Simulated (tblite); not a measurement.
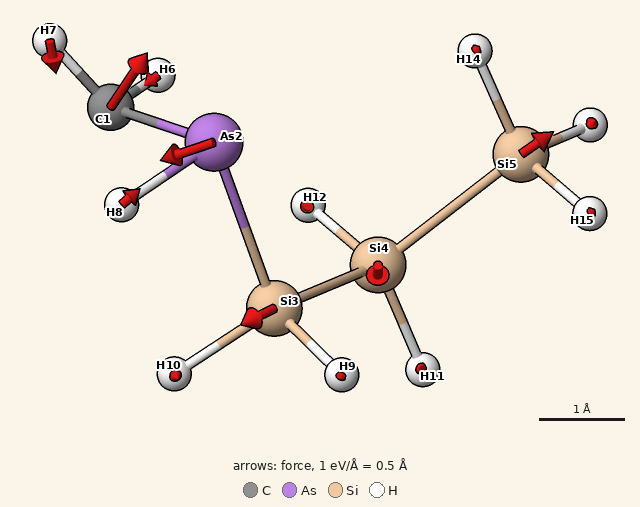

Starting geometry of CH10AsSi3 (multiplicity 2) with the computed forces as red arrows. A ball-and-stick model, seen from a free direction.

These are results of tblite, GFN2-xTB geometry optimisation, gas phase, not measurements. 

Question: Is this structure relaxed? If not, where do the atoms go?

Answer: It isn't relaxed: the largest force vector, on the C atom, is 1.93 eV/Å. The final displacements have little in common with the starting forces (cosine between the two patterns 0.18). The energy falls by 45.5 kJ/mol in 121 geometry steps. The largest move after the best rigid fit is that of an H atom, 0.74 Å. By element the largest moves are H 0.74 Å, C 0.58 Å, Si 0.31 Å, As 0.20 Å. Near-neighbour distances that change, for instance: Si–Si 2.237 → 2.331 Å, As–C 1.952 → 1.860 Å, As–H 1.558 → 1.503 Å, As–Si 2.327 → 2.365 Å. Among the angles between lasting bonds that change: As–C–H 109.5° → 121.0°, As–C–H 110.2° → 118.3°, H–Si–H 110.3° → 103.1°. Among other motions, groups turn about Si–Si by about 20°, Si–Si by about 20°. The run took 0.99 s on 1 thread of Arm Neoverse V1, with other jobs on the host.
